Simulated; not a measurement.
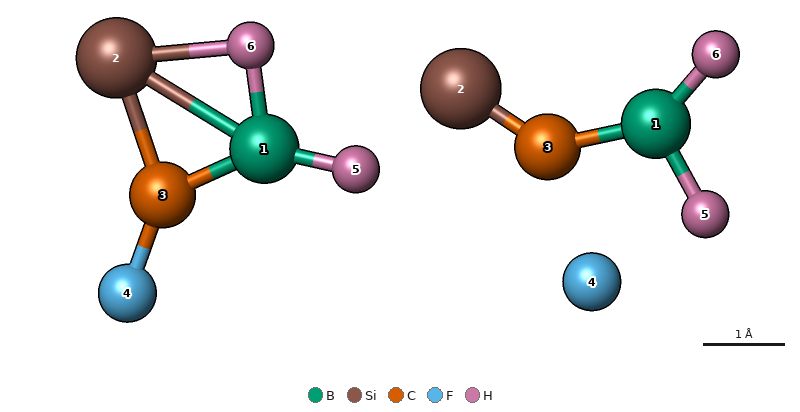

Two geometries of CH₂BFSi, drawn at one scale. One is the start of a relaxation, the other its converged end. A ball-and-stick model, seen at a tilt.

Method: RKS PBE-D4/def2-SVP. (force threshold 0.03 eV/Å; at most 250 steps)

### Which one is relaxed?

The left one is the relaxed one. Over 13 geometry steps the energy falls by 847.5 kJ/mol. The largest force component goes from 29 to 0.012 eV/Å. The atom that moves furthest after the best rigid fit is H5 (0.88 Å). Largest moves by element: H 0.88 Å, F 0.85 Å, Si 0.83 Å, C 0.63 Å, B 0.33 Å. Near-neighbour distances that change, for instance: Si2–H6 3.355 → 1.753 Å, Si2–C3 1.322 → 1.801 Å, C3–F4 1.768 → 1.329 Å, B1–F4 2.174 → 2.583 Å. New bonds form, among them: C3–F4 (1.77 → 1.33 Å), Si2–H6 (3.36 → 1.75 Å). Bond angles that change, for instance: B1–C3–Si2 135.0° → 84.1°, C3–B1–H5 106.5° → 144.4°, C3–B1–H6 144.4° → 107.3°.

Run time: a run of the calculation behind this (6 atoms in its input) took 14 s on 2 threads of Arm Neoverse V2. The command was `dft run in.yaml --threads 2 --pin off --events-out ev --progress --plain --max-ram 4352MiB`. The host was shared, and the program was a development build.
